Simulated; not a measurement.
# A thicker film of CaF2 (111) from four thinner ones

In a field along its normal an insulating film takes a dipole p. Written as a length, p/(ε₀AE), it should grow by 1 − 1/ε for each ångström added.

**Method.** Plane waves with PAW datasets (the program's set soft_2), PBE; fluorite films relaxed at a bulk in-plane lattice constant near the measured one, then held in weak fields of both signs with a dipole correction (A is the cell's area, E the outer field).

```tsv
run	distance between the outer atoms (Å)	p/(ε₀AE) (Å)
2 units	4.838	3.754
3 units	8.055	5.546
4 units	11.268	7.340
5 units	14.481	9.135
6 units	17.694	?
```

**Question.** What value belongs in the row marked “?”, and how far can the other rows tell?

A least-squares line through the 4 rows shown has slope 0.5581 and intercept 1.0522; no row lies more than 0.002 Å off it. That slope means ε = 1/(1 − 0.5581) = 2.26. At 17.694 it gives 0.5581 × 17.694 + 1.0522 = 10.927 Å, beyond the rows fitted. Rounding and scatter of the rows alone allow about ±0.003 Å there.

The run itself gives 10.929 Å: a miss of +0.002 Å, or 0.0 % of the value. The length is met to within 1 %, though ε is more sensitive than the length: the two thickest films give ε = 2.26.

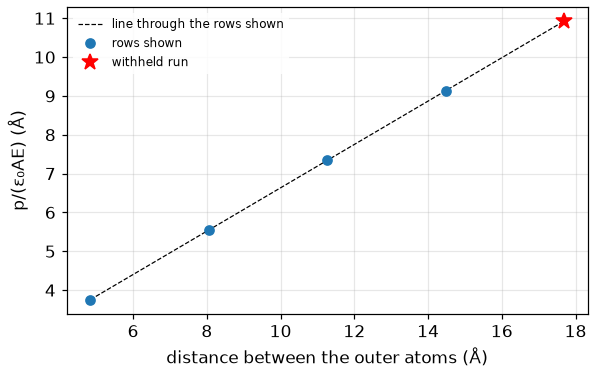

The fit and the withheld run.

**Limits.** This is the electronic response alone. A unit is one step of the cut along the normal (a plane, a pair of planes or a cell), and the layers relax along it, away from their bulk spacing where the functional's lattice constant differs from the one held.

Measured cost of this study's runs, whether or not they are used above (CaF2), all on 4 threads of Arm Neoverse V1, shared host:

| run | level | atoms | k-mesh | cutoff | runs | wall time |
| --- | --- | --- | --- | --- | --- | --- |
| relaxation of atoms | PBE | 6 | 12×12×1 | 420 eV | 3 | 11 to 16 s each |
| SCF | PBE | 6 | 12×12×1 | 420 eV | 3 | 5.2 to 6 s each |
| relaxation of atoms | PBE | 9 | 12×12×1 | 420 eV | 1 | 26 s |
| SCF | PBE | 9 | 12×12×1 | 420 eV | 3 | 9.4 to 11 s each |
| relaxation of atoms | PBE | 12 | 12×12×1 | 420 eV | 3 | 37 to 45 s each |
| SCF | PBE | 12 | 12×12×1 | 420 eV | 3 | 15 to 17 s each |
| relaxation of atoms | PBE | 15 | 12×12×1 | 420 eV | 3 | 50 to 73 s each |
| SCF | PBE | 15 | 12×12×1 | 420 eV | 3 | 24 to 28 s each |
| relaxation of atoms | PBE | 18 | 12×12×1 | 420 eV | 1 | 1.9 min |
| SCF and DOS | PBE | 18 | 12×12×1 | 420 eV | 1 | 35 s |
| SCF | PBE | 18 | 12×12×1 | 420 eV | 2 | 39 s each |
| SCF and bands | PBE | 3 | 10×10×10 | 420 eV | 1 | 0.99 s |
| align-bands (post-processing) | PBE | 18 | – | – | 2 | 0.08 to 2.5 s each |
| SCF | HSE06 | 3 | 6×6×6 | 420 eV | 1 | 5 s |

[Logs are printed without paths, hosts, clocks, repeated set-up lines and the standing remarks that a program may print on its own settings, such as how far it seeks lower states.]
